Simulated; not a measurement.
# Simulated STM of Fe(110)-(2x2)-Cu surface alloy, part 3 of 3

Aim: Tersoff-Hamann images and vacuum spectra of Fe(110)-(2x2)-Cu surface alloy.

Plane-wave DFT, PBE, built-in PAW (the session's first sound run).

So far, work function, upper face (eV): step 2 (relaxation) 4.63; step 3 (images and spectra) 4.60.

### 4. Varying the input

Level of this step: plane-wave DFT, PBE, built-in PAW; Tersoff-Hamann images.

A run with a changed input: it repeats the earlier run that gave the images with kpoints.mp_grid.grid from [14, 14, 1] to [3, 3, 1]; its output block differs too.

File input.yaml:

```yaml
crystal:
  lattice:
    - [4.9709858177, 0.0, 0.0]
    - [1.6569952726, 4.6866903745, 0.0]
    - [0.0, 0.0, 23.388189386]
  atoms:
    - { symbol: Fe, position: [0.0, 0.0, 0.3634312969], spin: 2.5 }
    - { symbol: Fe, position: [0.0, 0.5, 0.3634312969], spin: 2.5 }
    - { symbol: Fe, position: [0.5, 0.0, 0.3634312969], spin: 2.5 }
    - { symbol: Fe, position: [0.5, 0.5, 0.3634312969], spin: 2.5 }
    - { symbol: Fe, position: [0.25, 0.25, 0.4502014366], spin: 2.5 }
    - { symbol: Fe, position: [0.25, 0.75, 0.4502014366], spin: 2.5 }
    - { symbol: Fe, position: [0.75, 0.25, 0.4502014366], spin: 2.5 }
    - { symbol: Fe, position: [0.75, 0.75, 0.4502014366], spin: 2.5 }
    - { symbol: Fe, position: [-0.0012630957, -0.0012630957, 0.5363385291], spin: 2.5 }
    - { symbol: Fe, position: [0.0038903385, 0.4961096615, 0.5362312432], spin: 2.5 }
    - { symbol: Fe, position: [0.4961096615, 0.0038903385, 0.5362312432], spin: 2.5 }
    - { symbol: Fe, position: [0.5012630957, 0.5012630957, 0.5363385291], spin: 2.5 }
    - { symbol: Fe, position: [0.25, 0.25, 0.6207369464], spin: 2.5 }
    - { symbol: Fe, position: [0.25, 0.75, 0.6197361318], spin: 2.5 }
    - { symbol: Fe, position: [0.75, 0.25, 0.6197361318], spin: 2.5 }
    - { symbol: Cu, position: [0.75, 0.75, 0.6212583409] }
magnetization:
  spin_polarized: true
kpoints:
  mp_grid: { grid: [3, 3, 1] }
hamiltonian:
  xc: pbe
scf:
  occupations: { method: fermi_dirac, width: 0.05 }
  convergence: { dr2_threshold: 1.0e-09 }
  n_extra_bands: 31
efield:
  axis: 3
  dipole_correction: true
  ramp_position: 0.97
  ramp_width: 0.06
output:
  band_densities: [{ e_range: [-0.7, 0] }, { e_range: [0, 0.7] }]
  write_potential: true
  write_density: true
  volumetric_format: npy
```

Command:

```sh
$ dft run input.yaml --threads 4 --pin off --max-ram 12288MiB --backend cpu --events-out ev --progress --plain --runs-dir out
```

Numbers of over 12 decimals in the logs are rounded to 6 here.

The program printed:

```text
[...]
Crystal: 16 atoms, lattice volume = 544.886 Å³
Basis set: ecut = 420 eV, 10711 PW (Γ)
Bands: 161, of which v1, the nominal top of the filled ones, is band 130 counted from 1 (129 counted from 0)
Symmetry: 4 space group operations
k-points: 4 of 9
[...]
Starting moments: Σ|m| = 37.5 μB on 15 of 16 sites
[...]
SCF iter   1: F=—  HF=-73822.059028 eV  |F-HF|=—  |Δ(HF+E_count)|=         —  Δρ=1.15e-1 (↑1.13e-1 ↓1.15e-1)  dr2=3.74e2  dr2_m=2.69e0  M=36.904 μB ∫|m|=37.517 μB  β_m=1.00  ethr=3.10e-3  p=0.000 e·Å  D=3.83e-6 V/Å  ΔV_dip=-0.00 eV  dr2_dipole=3.71e1  V_vac-E_F(+/−)=6.64/6.64 eV  ⟨swp⟩=8.4  Hψ=6403  notcnv=0
[...]
SCF iter  22: F=-73825.570145 eV  HF=-73825.570145 eV  |F-HF|=5.24e-10  |Δ(HF+E_count)|=  3.78e-10  Δρ=6.89e-8 (↑4.37e-8 ↓6.89e-8)  dr2=2.30e-10  dr2_m=7.59e-12  M=37.851 μB ∫|m|=39.904 μB  ethr=1.00e-12  p=0.026 e·Å  D=8.71e-3 V/Å  ΔV_dip=-0.20 eV  dr2_dipole=9.07e-11  V_vac-E_F(+/−)=4.58/4.78 eV  ⟨swp⟩=9.8  Hψ=5165  notcnv=0
SCF 1 converged in 22 iterations: F = -73825.570145 eV  dr2 = 2.30e-10
[...]
SCF converged after 22 iterations
Magnetization: 37.8506 μB (148.4253 up, 110.5747 down)
Absolute magnetization: 39.9088 μB (∫|ρ↑−ρ↓|, with the PAW one-centre terms)
[...]
Per-site moments (μB) at R_I (Å): [(2.649885, 1.025266), (2.648171, 1.025266), (2.648171, 1.025266), (2.649885, 1.025266), (2.417741, 1.014122), (2.427910, 1.020294), (2.427910, 1.020294), (2.426731, 1.024818), (2.332491, 0.998885), (2.461910, 1.002123), (2.461910, 1.002123), (2.332491, 0.998885), (2.614872, 1.002123), (2.713274, 0.998885), (2.713274, 0.998885), (0.146261, 1.017000)]
Free energy (F): -73825.570145 eV
[...]
Internal energy: -73825.459043 eV  (E = F + TS)
E sigma→0 (E₀):  -73825.514594 eV
Entropy (-TS):   -0.111102 eV (-6.944 meV/atom)
Fermi energy:    3.184338 eV
Dipole field:    D = 0.008706 V/Å  (p = 0.026214 e·Å, saw-weighted, corrected)
Work function:   Φ+ = 4.5783 eV   Φ− = 4.7819 eV
[...]
--- Band table (eV; the first three rows and the last of 8) ---
  k-point 0 ↑: bands = [... 126 lower, 2.0745, 2.1193, 2.1203, 2.1315, 2.2281, 2.2992, 2.3231, 2.3379, ... 27 higher]
  k-point 1 ↑: bands = [... 126 lower, 2.0034, 2.0310, 2.0452, 2.0763, 2.0951, 2.1372, 2.1525, 2.1952, ... 27 higher]
  k-point 2 ↑: bands = [... 126 lower, 1.9025, 1.9247, 1.9725, 1.9813, 2.0719, 2.1689, 2.1756, 2.1949, ... 27 higher]
  k-point 3 ↓: bands = [... 126 lower, 4.4201, 4.5582, 4.6365, 4.7410, 4.7546, 4.7660, 4.8297, 4.8349, ... 27 higher]
--- Band densities, each state counted as filled ---
  window                                       electrons  max residual (eV)  cut levels
  e_range: [-0.7, 0]                8.222222 + 11.000000             6.4e-6           0
  e_range: [0, 0.7]                  2.222222 + 5.888889             7.8e-6           0
```

Wall time 57 s (4 threads of Intel Xeon Platinum 8375C at 2.90GHz (Ice Lake), shared host); peak memory 2.3 GiB.

| quantity | this run | earlier run | difference |
| --- | --- | --- | --- |
| work function, upper face (eV) | 4.578 | 4.597 | -0.018 |
| work function, lower face (eV) | 4.782 | 4.746 | 0.036 |
| dipole along the normal (e·Å) | 0.02621 | 0.01923 | 0.0070 |
| total moment (μB) | 37.85 | 38.64 | -0.79 |
| decay constant at -0.7 V (Å⁻¹) | 1.182 | 1.168 | 0.014 |
| corrugation at -0.7 V, setpoint from 3.5 Å (Å) | 0.1148 | 0.08250 | 0.032 |
| corrugation at -0.7 V, setpoint from 3.5 Å, polarised tip (Å) | 0.04889 | 0.02846 | 0.020 |
| decay constant at +0.7 V (Å⁻¹) | 1.056 | 1.062 | -0.0059 |
| corrugation at +0.7 V, setpoint from 3.5 Å (Å) | 0.2070 | 0.1667 | 0.040 |

What moves beyond 0.01 in its unit (for the dipole 0.5 % and 5e-5 e·Å, for corrugations under 0.1 Å a tenth of their size): dipole along the normal (+0.00699 e·Å), total moment (-0.789 μB), corrugation at -0.7 V, setpoint from 3.5 Å, polarised tip (+0.0204 Å), corrugation at +0.7 V, setpoint from 3.5 Å (+0.0403 Å) and corrugation at -0.7 V, setpoint from 3.5 Å (+0.0323 Å), among others.

The change shows in the results, which are not taken further.

### 5. The same run with other settings

Another changed input: it repeats the earlier run that gave the images with scf.eigensolver.kind to davidson and basis.ecutwfc to 400 eV; its output block differs too.

Changes to input.yaml since step 4:

```diff
@@ -25,3 +25,3 @@
 kpoints:
-  mp_grid: { grid: [3, 3, 1] }
+  mp_grid: { grid: [14, 14, 1] }
 hamiltonian:
@@ -32,2 +32,3 @@
   n_extra_bands: 31
+  eigensolver: { kind: davidson }
 efield:
@@ -42 +43,3 @@
   volumetric_format: npy
+basis:
+  ecutwfc: "400 eV"
```

The program printed:

```text
Warning: basis.ecutwfc = 400 eV is below the records' recommended 420 eV, and the density's cutoff is lower with it unless basis.ecutrho_ratio is high enough to keep the records' density cutoff: compare with a run at a higher cutoff
[...]
Crystal: 16 atoms, lattice volume = 544.886 Å³
Basis set: ecut = 400 eV, 9885 PW (Γ)
Bands: 161, of which v1, the nominal top of the filled ones, is band 130 counted from 1 (129 counted from 0)
Symmetry: 4 space group operations
k-points: 57 of 196
[...]
Starting moments: Σ|m| = 37.5 μB on 15 of 16 sites
[...]
SCF iter   1: F=—  HF=-73820.651616 eV  |F-HF|=—  |Δ(HF+E_count)|=         —  Δρ=1.17e-1 (↑1.17e-1 ↓1.15e-1)  dr2=3.85e2  dr2_m=2.71e0  M=36.590 μB ∫|m|=37.523 μB  β_m=1.00  ethr=1.00e-1  p=0.000 e·Å  D=4.86e-6 V/Å  ΔV_dip=-0.00 eV  dr2_dipole=3.90e1  V_vac-E_F(+/−)=6.63/6.63 eV  ⟨swp⟩=5.3  Hψ=49918  notcnv=0
[...]
SCF iter  25: F=-73825.330914 eV  HF=-73825.330914 eV  |F-HF|=5.24e-10  |Δ(HF+E_count)|=  1.89e-10  Δρ=4.82e-8 (↑3.11e-8 ↓4.82e-8)  dr2=6.72e-11  dr2_m=1.65e-12  M=38.639 μB ∫|m|=40.421 μB  ethr=7.62e-12 (applied; sched 1.00e-12)  p=0.019 e·Å  D=6.39e-3 V/Å  ΔV_dip=-0.15 eV  dr2_dipole=1.55e-11  V_vac-E_F(+/−)=4.60/4.75 eV  ⟨swp⟩=2.0  Hψ=33448  notcnv=0
SCF 1 converged in 25 iterations: F = -73825.330914 eV  dr2 = 6.72e-11
[...]
the search or the solves at the SCF's close seem to have found levels that the self-consistency loop had missed (the run counts 1). By its estimate they hold under 1e-12 electrons; where the run keeps them, the occupations were computed again with them
[...]
SCF converged after 25 iterations
an eigenvalue changed by more than its tolerance at an iteration that met the thresholds in force, so the SCF went on 1 time: the last check found none over its tolerance
Magnetization: 38.6394 μB (148.8197 up, 110.1803 down)
Absolute magnetization: 40.4253 μB (∫|ρ↑−ρ↓|, with the PAW one-centre terms)
[...]
Per-site moments (μB) at R_I (Å): [(2.679856, 1.025266), (2.671991, 1.025266), (2.671991, 1.025266), (2.679856, 1.025266), (2.430628, 1.014122), (2.463372, 1.020294), (2.463372, 1.020294), (2.466871, 1.024818), (2.394383, 0.998885), (2.495661, 1.002123), (2.495661, 1.002123), (2.394383, 0.998885), (2.634210, 1.002123), (2.748126, 0.998885), (2.748126, 0.998885), (0.162426, 1.017000)]
Free energy (F): -73825.330914 eV
[...]
Internal energy: -73825.205398 eV  (E = F + TS)
E sigma→0 (E₀):  -73825.268156 eV
Entropy (-TS):   -0.125516 eV (-7.845 meV/atom)
Fermi energy:    3.198188 eV
Dipole field:    D = 0.006392 V/Å  (p = 0.019247 e·Å, saw-weighted, corrected)
Work function:   Φ+ = 4.5966 eV   Φ− = 4.7461 eV
[...]
--- Band table (eV; the first three rows and the last of 114) ---
  k-point 0 ↑: bands = [... 126 lower, 2.0587, 2.1035, 2.1036, 2.1149, 2.2137, 2.2791, 2.3097, 2.3185, ... 27 higher]
  k-point 1 ↑: bands = [... 126 lower, 2.0656, 2.0925, 2.1099, 2.1198, 2.1862, 2.2206, 2.2565, 2.2998, ... 27 higher]
  k-point 2 ↑: bands = [... 126 lower, 2.0640, 2.0939, 2.0989, 2.1207, 2.1730, 2.1847, 2.1969, 2.2255, ... 27 higher]
  k-point 56 ↓: bands = [... 126 lower, 4.1879, 4.2694, 4.2979, 4.3943, 4.3966, 4.4994, 4.5250, 4.6127, ... 27 higher]
--- Band densities, each state counted as filled ---
  window                                       electrons  max residual (eV)  cut levels
  e_range: [-0.7, 0]                8.081633 + 10.301020             1.0e-5           0
  e_range: [0, 0.7]                  2.102041 + 6.301020             7.3e-6           0
```

Run time: 14 min. Hardware: 4 threads; peak memory 7.4 GiB; 54 min of CPU time.

Numbers from this step:

| Quantity | Value |
| --- | --- |
| energy at zero smearing | -73825.2682 eV |
| dipole along the normal | 0.01925 e·Å |
| step between the vacuum levels | -0.1495 eV |

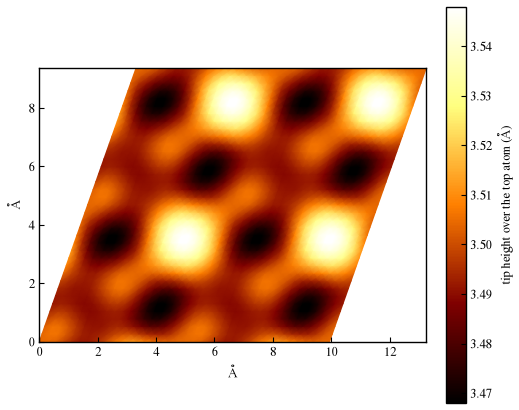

Tip height over the top atom over a1 and a2. Constant current at the density 1.125e-04 e/Å^3, sample bias -0.7 V. The cell is repeated, with its origin at the lower left corner.

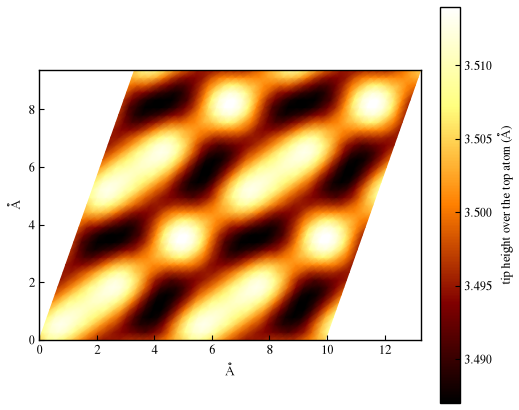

Tip height over the top atom over a1 and a2. Constant current at the density 1.054e-04 e/Å^3, sample bias -0.7 V, tip polarisation 0.4 along the up spin. The cell is repeated, with its origin at the lower left corner.

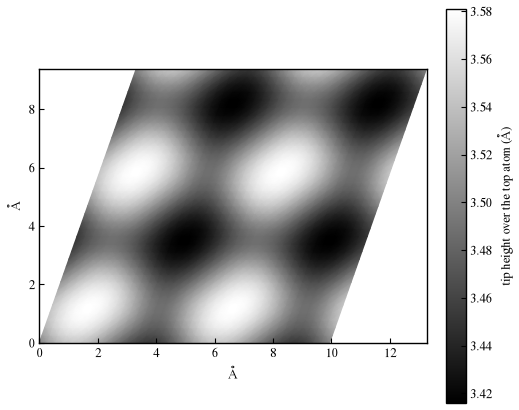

Tip height over the top atom over a1 and a2. Constant current at the density 1.966e-04 e/Å^3, sample bias +0.7 V. The cell is repeated, with its origin at the lower left corner.

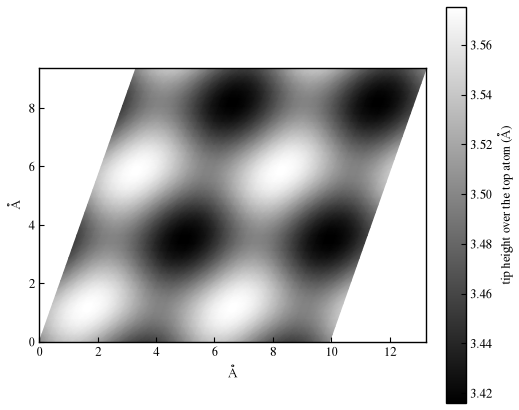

Tip height over the top atom over a1 and a2. Constant current at the density 1.739e-04 e/Å^3, sample bias +0.7 V, tip polarisation 0.4 along the up spin. The cell is repeated, with its origin at the lower left corner.

| quantity | this run | earlier run | difference |
| --- | --- | --- | --- |
| work function, upper face (eV) | 4.597 | 4.597 | 3.0e-5 |
| work function, lower face (eV) | 4.746 | 4.746 | 1.9e-4 |
| dipole along the normal (e·Å) | 0.01925 | 0.01923 | 2.1e-5 |
| total moment (μB) | 38.64 | 38.64 | -3.9e-4 |
| decay constant at -0.7 V (Å⁻¹) | 1.168 | 1.168 | -1.1e-5 |
| corrugation at -0.7 V, setpoint from 3.5 Å (Å) | 0.08242 | 0.08250 | -7.9e-5 |
| corrugation at -0.7 V, setpoint from 3.5 Å, polarised tip (Å) | 0.02840 | 0.02846 | -5.5e-5 |
| decay constant at +0.7 V (Å⁻¹) | 1.062 | 1.062 | -1.2e-5 |
| corrugation at +0.7 V, setpoint from 3.5 Å (Å) | 0.1667 | 0.1667 | -9.1e-6 |

Nothing in the table moves by 0.01 in its unit (for the dipole 0.5 % and 5e-5 e·Å). The run took 25 SCF cycles against 21.

### 6. What came out

| Property | Result |
| --- | --- |
| work function | 4.60 eV |
| filled states, sample bias -0.2 V, setpoint the mean density at 3.5 Å | corrugation 0.12 Å, highest 0.9 Å off the nearest upper atom (Fe) |
| filled states, sample bias -0.7 V, setpoint the mean density at 3.5 Å | corrugation 0.082 Å, highest over Cu |
| filled states, sample bias -1.5 V, setpoint the mean density at 3.5 Å | corrugation 0.092 Å, highest over Cu |
| empty states, sample bias +0.2 V, setpoint the mean density at 3.5 Å | corrugation 0.071 Å, highest over Cu |
| empty states, sample bias +0.7 V, setpoint the mean density at 3.5 Å | corrugation 0.17 Å, highest over Fe |
| empty states, sample bias +1.5 V, setpoint the mean density at 3.5 Å | corrugation 0.21 Å, highest over Fe |

In words: The bright spots lie over a point to the side of Fe or, by bias and height, over Cu in the filled states and over Cu or, by bias and height, over Fe in the empty states, with corrugations from 0.071 to 0.21 Å. Between 3 and 5 Å the density falls as exp(−2κz) with κ from 1.03 to 1.20 Å⁻¹, so the current drops by a factor of 7.9 to 11 per ångström. A spin-polarised tip changes the corrugation; over all biases run the largest change is from 0.092 to 0.026 Å. The Tersoff-Hamann model takes an s-wave tip and leaves out forces between tip and sample. The in-plane cell was held at the value typed in, not relaxed. The magnetic order is the one reached from the typed start; other orders were not compared.

[Logs are printed without paths, hosts, clocks, repeated set-up lines and the standing remarks that a program may print on its own settings, such as how far it seeks lower states.]

[Hosts, paths, dates, database ids (printed as entryN), source tags and the programs' standing remarks are cut or masked in the printed files.]
